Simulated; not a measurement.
# How settings change the result for 60-degree dislocation dipole in a C-Si solid solution (shuffle set) (144 atoms), part 2 of 3

One fixed geometry of 60-degree dislocation dipole in a C-Si solid solution (shuffle set) (144 atoms) is solved on a ladder of settings. A setting counts as converged where the r.m.s. difference of forces stays under 1 % of the r.m.s. force.

Kohn-Sham DFT, PBE, PAW (set soft_2), plane waves.

The cell: 112 C and 32 Si. The cell is under 6 Å thick along one periodic direction. The host structure and its lattice constant were typed by rule, without a check against the phase diagram.

So far. Step 3 (Functional LDA): Forces differ from the reference by 63 meV/Å r.m.s., 6.3 % of their size; the pressure by -10 GPa. Step 4 (Cutoff 200 eV): Forces differ from the reference by 411 meV/Å r.m.s., 41 % of their size, far over a tolerance of 1 %; the energy by +1141 meV/atom and the pressure by +21 GPa. The setting is coarser than the default on purpose.

### 5. Support functions low

With localised support functions most steps grow linearly with size, though the diagonalisation grows faster unless the density matrix is cut; this run measures error and cost at this size. The level low gives here a grid of 144×72×18 points and a radius of 3.21 Å.

This step: Kohn-Sham DFT, PBE, PAW (set soft_2), localised support functions (low).

input.yaml reads:

```yaml
crystal:
  lattice:
    - [29.26601, 0.0, 0.0]
    - [1.2194, 13.81408, 0.0]
    - [0.0, -0.14352, 2.81246]
  atoms:
    [... the 144 atom lines of step 2 ...]
kpoints:
  mp_grid: { grid: [1, 1, 5] }
hamiltonian:
  xc: pbe
scf:
  occupations: { method: gaussian, width: 0.05 }
  eigensolver: { kind: { support_functions: { accuracy: low } } }
  max_iter: 150
output:
  forces: true
  stress: true
  eigenvalues: true
```

On the command line:

```bash
dft run input.yaml --threads 4 --pin off --max-ram 8192MiB --backend cpu --events-out ev --progress --plain --runs-dir out
```

Numbers of over 12 decimals in the logs are rounded to 6 here.

What it wrote:

```text
Warning: scf.eigensolver.kind.support_functions: disabling space-group detection — the functions' gradient is summed over unrotated k-points, so no spatial operation reduces the k-mesh or symmetrises the density; time reversal is kept, so that k and −k are solved as one point where they differ and the mesh holds both, and exact exchange and, on two spinor components, a DFT+U term hold to it where the run has them: [...]
settings of this run that can trade accuracy for cost: scf.eigensolver.kind.support_functions; scf.eigensolver.kind.support_functions.accuracy: low [...]
[...]
Crystal: 144 atoms, lattice volume = 1137.030 Å³
Basis set: ecut = 420 eV, 22287 PW (Γ), exchange–correlation on 400×192×48 points (8 copies of the dense FFT grid, shifted against one another)
Bands: 346, of which v1, the nominal top of the filled ones, is band 288 counted from 1 (287 counted from 0)
Symmetry: 1 space group operations
k-points: 3 of 5 (time reversal used)
[...]
Eigensolver: Support functions (low, 144×72×18 points, laid for a spacing of at most 0.228497 Å, radius 3.209509 Å, 2 species' potentials softened for the grid, 2 wholly corrected for its errors in the mean over positions, 2 with the egg-box correction, energy correction by stochastic trace)
[...]
SCF iter   1: F=—  HF=-48349.253238 eV  |F-HF|=—  |Δ(HF+E_count)|=         —  Δρ=1.22e-1  dr2=1.87e2  ethr=1.00e-1
[...]
SCF iter  15: F=—  HF=-48344.818911 eV  |F-HF|=—  |Δ(HF+E_count)|=   1.40e-3  Δρ=3.78e-5  dr2=8.14e-5  ethr=2.24e-8  κ⁻¹=2.0e-4(r=7)
SCF iter  16: F=-48344.820117 eV  HF=-48344.820140 eV  |F-HF|=2.24e-5  |Δ(HF+E_count)|=   1.23e-3  Δρ=2.11e-5  dr2=2.47e-5  ethr=1.41e-8
SCF 1 converged in 16 iterations: F = -48344.850461 eV  dr2 = 2.47e-5
[...]
SCF converged after 16 iterations
Stability not checked: this state was not tested for a lower state beside it, because the mixer in use, unlike msr1, does not test its closes by its own steps (another_mixer; see scf.mixing.algorithm and scf.lower_state_search)
Free energy (F): -48344.850461 eV
[...]
Internal energy: -48344.798108 eV  (E = F + TS)
E sigma→0 (E₀):  -48344.824284 eV
Entropy (-TS):   -0.052353 eV (-0.364 meV/atom)
Fermi energy:    12.407657 eV
[...]
Σ components = -48344.850461   (vs F -48344.850461, Δ=0.00e0)
--- Forces (eV/Å), atoms counted from 1 ---
  atom   1  C     -0.52514430    -2.98858564    -0.25682015
  atom   2  C      0.21014251     1.23775717     0.14402462
  atom   3  C      1.52223144    -0.31131900    -0.09486152
  atom   4  C     -1.81944644     0.37376866     0.03755759
[...]
atom 144  Si    -2.11831719    -0.02833402     0.27467428
  max |Σ_I F_I| component: 2.91e-3 eV/Å
--- Stress (GPa, compression-positive) ---
        5.729773      -5.484064      -0.535877
       -5.484066       4.946024       2.449367
       -0.535877       2.449368     -17.589589
  P = ⅓ Tr σ = -2.3046 GPa (-23.046 kbar)
--- Band table (eV) ---
[...]
```

Wall time 9.5 min (4 threads of Arm Neoverse N1, shared host); peak memory 3.1 GiB; 37 min of CPU time.

The program notes that the band table was not solved further than the SCF left it and it switched symmetry off.

Keys that differ from the reference: support_functions.accuracy = "low" and scf.max_iter = 150.

Forces differ from the reference by 1.1 meV/Å r.m.s., 0.11 % of their size, well within a tolerance of 1 %; the energy by -2.8 meV/atom. The two runs also began from different starting densities, which bears on cycles and time.

### 6. Cutoff 300 eV

The basis is cut, and this run measures the price in accuracy. It goes from 420 to 300 eV.

This step: Kohn-Sham DFT, PBE, PAW (set soft_2), plane waves.

input.yaml, the sections that differ from step 5:

```yaml
scf:
  occupations: { method: gaussian, width: 0.05 }
output:
  forces: true
  stress: true
  populations: true
  dos:
    method: { smearing: { sigma: 0.08 } }
    de: 0.1
    projected: { site_lists: { C: [C], Si: [Si] } }
  eigenvalues: true
basis:
  ecutwfc: "300 eV"
# crystal, kpoints, hamiltonian: as in step 5
```

What it wrote:

```text
[...]
Crystal: 144 atoms, lattice volume = 1137.030 Å³
Basis set: ecut = 300 eV, 13241 PW (Γ), exchange–correlation on 360×160×32 points (8 copies of the dense FFT grid, shifted against one another)
Bands: 432, of which v1, the nominal top of the filled ones, is band 288 counted from 1 (287 counted from 0)
Symmetry: 1 space group operations
[...]
k-points: 3 of 5 (time reversal used)
[...]
SCF iter   1: F=—  HF=-48331.471068 eV  |F-HF|=—  |Δ(HF+E_count)|=         —  Δρ=1.57e-2  dr2=1.31e1  ethr=1.77e-3  ⟨swp⟩=6.0  Hψ=5370  notcnv=0  defer=343
[...]
SCF iter  20: F=-48330.514906 eV  HF=-48330.514906 eV  |F-HF|=4.70e-8  |Δ(HF+E_count)|=   2.68e-8  Δρ=6.02e-7  dr2=4.89e-8  ethr=1.74e-11  ⟨swp⟩=12.7  Hψ=7291  notcnv=0
SCF 1 converged in 20 iterations: F = -48330.514906 eV  dr2 = 4.89e-8
[...]
SCF converged after 20 iterations
Free energy (F): -48330.514906 eV
[...]
Internal energy: -48330.462741 eV  (E = F + TS)
E sigma→0 (E₀):  -48330.488823 eV
Entropy (-TS):   -0.052165 eV (-0.362 meV/atom)
Fermi energy:    12.428654 eV
[...]
--- Forces (eV/Å), atoms counted from 1 ---
  atom   1  C     -0.53287017    -2.96203199    -0.25680697
  atom   2  C      0.22698776     1.24416953     0.14359552
  atom   3  C      1.53490050    -0.27285758    -0.08985536
  atom   4  C     -1.83825038     0.32190565     0.02940478
  atom   5  C      2.47171788     0.29580917     0.48638028
  atom   6  Si    -1.52216938    -0.10314525    -0.17373469
  atom   7  Si     1.48030718     1.20162947    -0.13686918
  atom   8  C      2.02769675    -0.51789883    -0.12491659
  atom   9  Si    -0.67421163    -3.34988783     0.13278257
  atom  10  C      0.54332647    -2.37633619    -0.26265496
  atom  11  C     -0.88160982     0.38002676     0.38303095
  atom  12  C     -1.90630847     0.45387555    -0.12407866
  atom  13  C      1.30689069     0.32357419     0.14113063
  atom  14  Si    -0.79840220    -1.94628753    -0.17071889
[...]
atom 143  C     -0.66725148     2.59064492    -0.11547598
  atom 144  Si    -2.12011719    -0.05209609     0.26714563
  max |Σ_I F_I| component: 9.03e-5 eV/Å
--- Stress (GPa, compression-positive) ---
        5.292054      -5.397118      -0.562544
       -5.397119       4.615067       2.539791
       -0.562545       2.539791     -18.744476
  P = ⅓ Tr σ = -2.9458 GPa (-29.458 kbar)
--- Band table (eV) ---
[...]
--- Löwdin populations: 144 sites ---
  site symbol       q [e]
     0      C      4.6353
     1      C      4.4080
     2      C      4.4335
[...]
143     Si      3.2153
  spilling = 0.007075 (of n_electrons = 576.000000)
```

Wall time 3.9 min (4 threads); peak memory 3.9 GiB.

Forces differ from the reference by 44 meV/Å r.m.s., 4.4 % of their size, over a tolerance of 1 %; the energy by +97 meV/atom and the pressure by -0.66 GPa. The setting is coarser than the default on purpose.

### 7. Another try, on a changed input

The input is spoilt on purpose; the run shows how that looks.

This step: Kohn-Sham DFT, PBE, PAW (set soft_2), localised support functions (medium).

input.yaml, the sections that differ from step 6:

```yaml
scf:
  occupations: { method: gaussian, width: 0.05 }
  eigensolver: { kind: { support_functions: { accuracy: medium, spacing: 0.6 } } }
  max_iter: 100
output:
  forces: true
# crystal, kpoints, hamiltonian: as in step 6
# basis: removed
```

What it wrote:

```text
[...]
Crystal: 144 atoms, lattice volume = 1137.030 Å³
Basis set: ecut = 420 eV, 22287 PW (Γ), exchange–correlation on 400×192×40 points (8 copies of the dense FFT grid, shifted against one another)
Bands: 346, of which v1, the nominal top of the filled ones, is band 288 counted from 1 (287 counted from 0)
Symmetry: 1 space group operations
k-points: 3 of 5 (time reversal used)
[...]
Eigensolver: Support functions (medium, 54×24×6 points, laid for a spacing of at most 0.600000 Å, radius 3.209509 Å, 2 species' potentials softened for the grid, 1 wholly corrected for its errors in the mean over positions, 2 with the egg-box correction, energy correction by stochastic trace)
[...]
SCF iter   1: F=—  HF=-47800.388380 eV  |F-HF|=—  |Δ(HF+E_count)|=         —  Δρ=1.27e-1  dr2=1.68e2  ethr=1.00e-1
[...]
SCF iter  15: F=-48042.336433 eV  HF=-48042.336434 eV  |F-HF|=1.27e-6  |Δ(HF+E_count)|=   6.90e-3  Δρ=5.88e-6  dr2=1.58e-6  ethr=1.55e-9
SCF 1 converged in 15 iterations: F = -48042.491437 eV  dr2 = 1.58e-6
[...]
SCF converged after 15 iterations
[...]
Free energy (F): -48042.491437 eV
[...]
Internal energy: -48042.455014 eV  (E = F + TS)
E sigma→0 (E₀):  -48042.473225 eV
Entropy (-TS):   -0.036423 eV (-0.253 meV/atom)
Fermi energy:    12.940886 eV
[...]
--- Forces (eV/Å), atoms counted from 1 ---
  atom   1  C     -4.12444397    -1.91602413    -3.13300602
  atom   2  C      6.62251361    -0.06150054    -4.65374574
  atom   3  C     -3.26152825     4.45651684    -2.57451816
  atom   4  C     -7.24141590    -0.89257984    -4.76769347
  atom   5  C     -3.79323375     1.14211011    -3.96425344
  atom   6  Si     0.01167756    -0.20714285    -0.29972305
  atom   7  Si     0.54034070     2.66356445    -0.00731377
  atom   8  C     -3.17541692    -8.19038261    -0.94962653
  atom   9  Si    -0.77641431    -0.98410810     0.40253508
  atom  10  C      1.37771306   -16.49607945    -2.10131900
  atom  11  C     -0.98635240    -0.13468222    -0.57768006
  atom  12  C     -5.72186278     1.92422542    -2.68947483
  atom  13  C      1.61188461    11.62998038    -0.81672869
  atom  14  Si    -0.39279855    -3.43044365    -0.32021177
[...]
atom 143  C     -9.68396491     6.26299817    -1.51349255
  atom 144  Si    -1.83712608    -0.86913949     0.11449570
  max |Σ_I F_I| component: 6.12e1 eV/Å
--- Band table (eV) ---
[...]
guard bands above this table: 50 of the run's 346 bands (output.publish_guard_bands: true publishes all)
[...]
```

Elapsed: 4.5 min, on 4 threads; peak memory 2.8 GiB.

The program notes that the forces don't sum to zero within tolerance and the grid leaves an egg-box force.

The run converged on the changed input; its numbers don't describe the system as set up.

The fault in the input: a grid far too coarse (support_functions.accuracy = "medium" and support_functions.spacing = 0.6). The fix is to leave the spacing at the level's default.

Against the plane-wave single point:

- r.m.s. difference of force components: 3769 meV/Å
- longest difference of force vectors: 14170 meV/Å
- force difference over r.m.s. force: 376 %
- energy difference: 2097 meV/atom

### 8. The ladder side by side

Differences are against the plane-wave reference (Kohn-Sham DFT, PBE, PAW (set soft_2), plane waves), whose r.m.s. force component is 1.00 eV/Å. Energies are set beside the reference only for runs with its functional, potentials and electron count. The program adds a Pulay correction for the finite basis to its stress, so pressure follows the cutoff otherwise than in a code without one. Times are for 4 threads of Arm Neoverse N1, shared host. The reference's time includes the DOS, ELF and grids, which some other runs skip.

| run | Δ force, r.m.s. (meV/Å) | share of r.m.s. force (%) | Δ energy (meV/atom) | Δ pressure (GPa) | cycles | time | host memory (GiB) |
| --- | --- | --- | --- | --- | --- | --- | --- |
| reference | - | - | - | - | 20 | 8.8 min | 5.5 |
| functional LDA | 63.1 | 6.29 | - | -10.4 | 20 | 8.2 min | 5.4 |
| cutoff 200 eV | 411 | 41.0 | 1141 | 21.3 | 20 | 2.9 min | 2.5 |
| support functions low | 1.11 | 0.111 | -2.82 | -0.0143 | 16 | 9.5 min | 3.1 |
| cutoff 300 eV | 44.1 | 4.40 | 96.7 | -0.655 | 20 | 3.9 min | 3.9 |

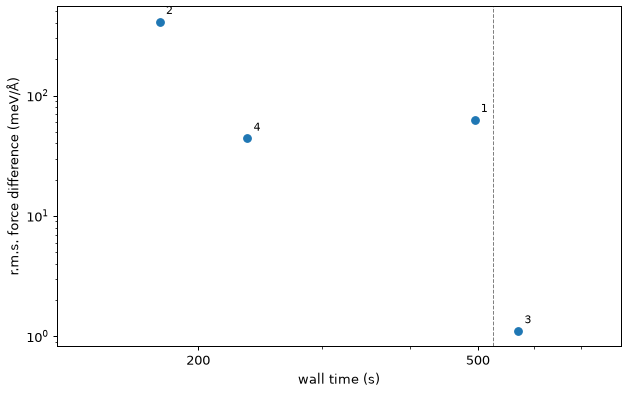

Force difference from the reference against wall time; the dashed line marks the reference's time. Points: 1 functional LDA; 2 cutoff 200 eV; 3 support functions low; 4 cutoff 300 eV.

### 9. The reference in detail

With the settings judged, the reference run is read for its physics.

Length of the force by element:

| element | coordination | atoms | mean length of the force (eV/Å) | spread | least | most |
| --- | --- | --- | --- | --- | --- | --- |
| C | all | 112 | 1.38 | 0.833 | 0.0966 | 4.17 |
| Si | all | 32 | 1.92 | 0.870 | 0.570 | 4.48 |

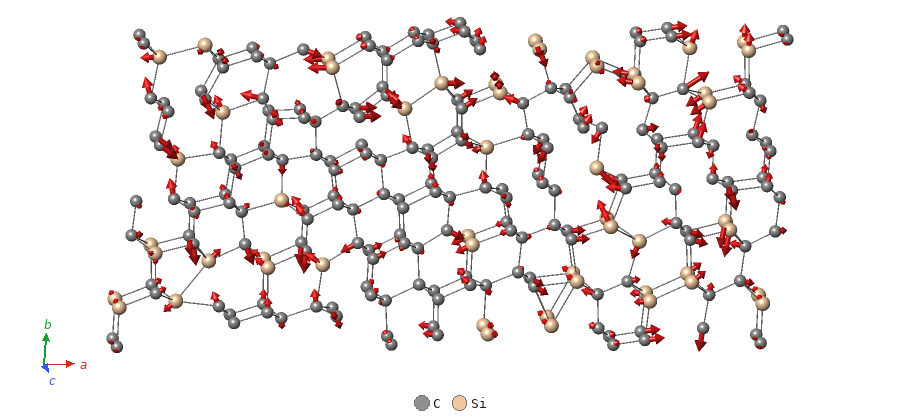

Forces as arrows; the longest in the cell is 4.48 eV/Å. Drawn is a slice 4 Å thick, seen along the normal of the ab plane. Bonds to atoms that aren't drawn are left out.

Löwdin charges by element (they lack the spilled electrons, 0.028 e an atom on average):

| element | coordination | atoms | mean charge (e) | spread | least | most |
| --- | --- | --- | --- | --- | --- | --- |
| C | all | 112 | -0.2 | 0.254 | -1.02 | 0.0619 |
| Si | all | 32 | 0.828 | 0.232 | 0.213 | 1.12 |

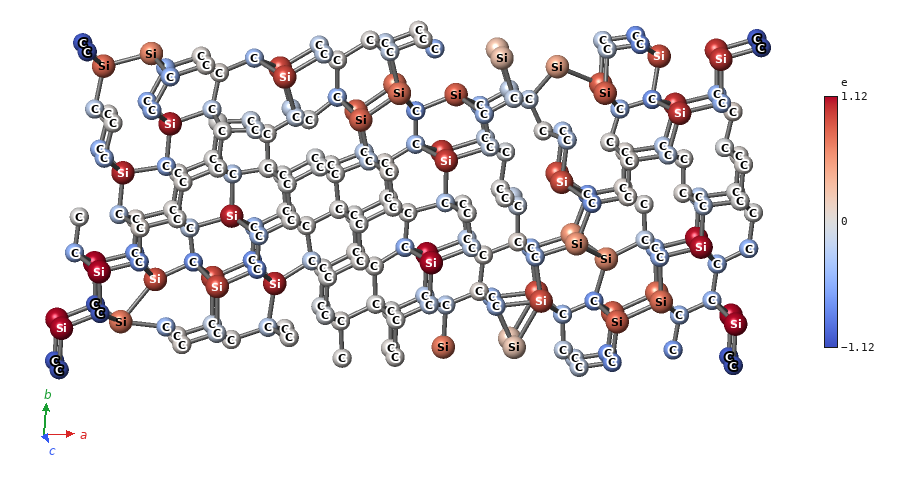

Atoms coloured by Löwdin charge. Drawn is a slice 4 Å thick, seen along the normal of the ab plane.

Density of states as counts of states in windows of 1 eV (from the Fermi level), total and the larger projections:

| from (eV) | to (eV) | total | C p | Si p | C s | Si s |
| --- | --- | --- | --- | --- | --- | --- |
| -18 | -17 | 19.0 | 5.3 | 1.6 | 11.1 | 0.8 |
| -17 | -16 | 21.1 | 5.9 | 2.0 | 12.1 | 1.1 |
| -16 | -15 | 23.8 | 7.2 | 2.0 | 13.3 | 1.3 |
| -15 | -14 | 21.2 | 7.1 | 1.9 | 10.2 | 2.0 |
| -14 | -13 | 21.3 | 8.0 | 2.0 | 9.1 | 2.1 |
| -13 | -12 | 23.8 | 12.3 | 2.1 | 7.6 | 1.6 |
| -12 | -11 | 29.8 | 16.3 | 3.0 | 8.2 | 2.3 |
| -11 | -10 | 27.0 | 15.3 | 2.8 | 6.3 | 2.4 |
| -10 | -9 | 30.2 | 20.0 | 2.6 | 4.6 | 2.8 |
| -9 | -8 | 40.7 | 30.3 | 3.8 | 3.9 | 2.5 |
| -8 | -7 | 47.6 | 36.7 | 4.6 | 3.6 | 2.5 |
| -7 | -6 | 53.0 | 42.4 | 5.2 | 3.1 | 2.1 |
| -6 | -5 | 48.6 | 38.2 | 6.0 | 2.3 | 1.8 |
| -5 | -4 | 45.2 | 34.8 | 6.7 | 1.9 | 1.5 |
| -4 | -3 | 40.6 | 29.7 | 7.8 | 1.6 | 1.2 |
| -3 | -2 | 28.7 | 19.9 | 6.7 | 1.0 | 0.7 |
| -2 | -1 | 17.1 | 11.3 | 4.5 | 0.6 | 0.4 |
| -1 | 0 | 13.5 | 7.8 | 3.7 | 0.9 | 0.6 |
| 0 | 1 | 13.4 | 5.3 | 3.6 | 2.5 | 0.8 |
| 1 | 2 | 23.5 | 8.1 | 5.8 | 5.7 | 1.3 |
| 2 | 3 | 33.5 | 12.6 | 7.8 | 7.6 | 1.7 |
| 3 | 4 | 42.5 | 17.0 | 8.8 | 8.2 | 2.7 |
| 4 | 5 | 52.9 | 23.7 | 9.3 | 8.3 | 3.2 |

The curve was stored every 0.100 eV, coarse against its broadening of 0.08 eV, so these counts are rough.

Between -21 and -18 eV lie 25 more states.

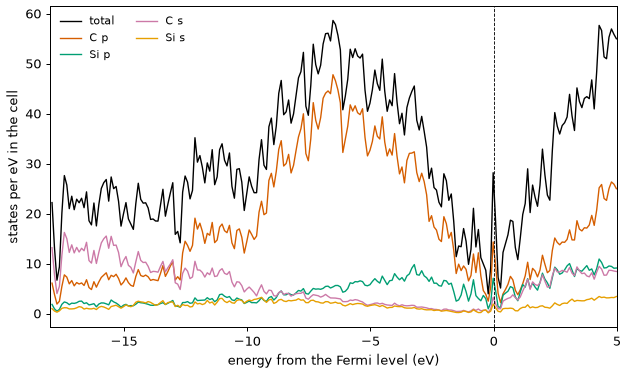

Total and projected density of states, with the broadening of the input.

The levels nearest the highest filled one (over half full), pooled over k-points and spins:

| level less the highest filled one (eV) | occupation |
| --- | --- |
| -0.0746 | 1.97 |
| -0.0249 | 1.55 |
| -0.0195 | 1.45 |
| -0.018 | 1.43 |
| -0.0026 | 1.1 |
| 0 | 1.04 |
| 0.0128 | 0.757 |
| 0.0396 | 0.286 |
| 0.083 | 0.022 |
| 0.102 | 0.005 |
| 0.167 | 0 |
| 0.215 | 0 |

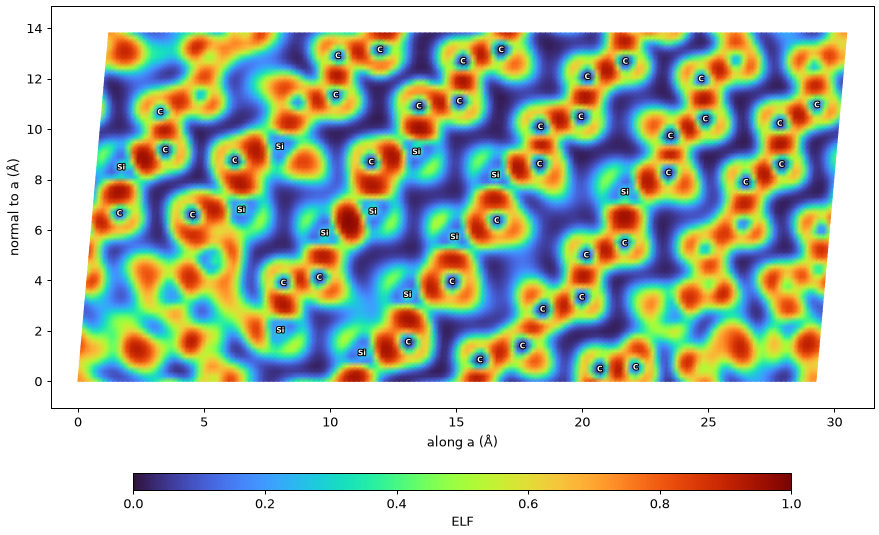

ELF in the ab plane at fractional z = 0.142, with atoms of C and Si within 0.2 Å of it. It is the smooth field of the valence electrons, not physical close to the nuclei. The map starts off the cell's origin, so that atoms lie inside it.

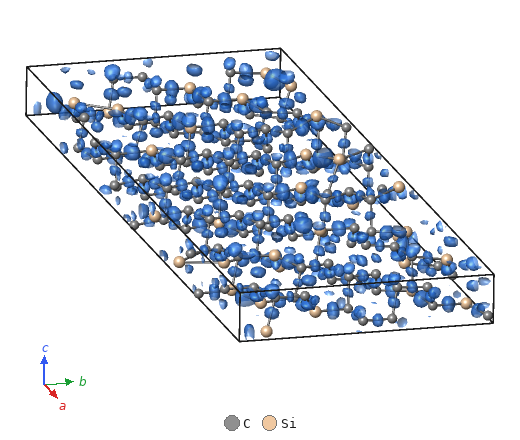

Surface of ELF = 0.85. Bonds to atoms that aren't drawn are left out.

(Part 2 of 3 ends here.)

[Logs are printed without paths, hosts, clocks, repeated set-up lines and the standing remarks that a program may print on its own settings, such as how far it seeks lower states.]

[Hosts, paths, dates, database ids (printed as entryN), source tags and the programs' standing remarks are cut or masked in the printed files.]
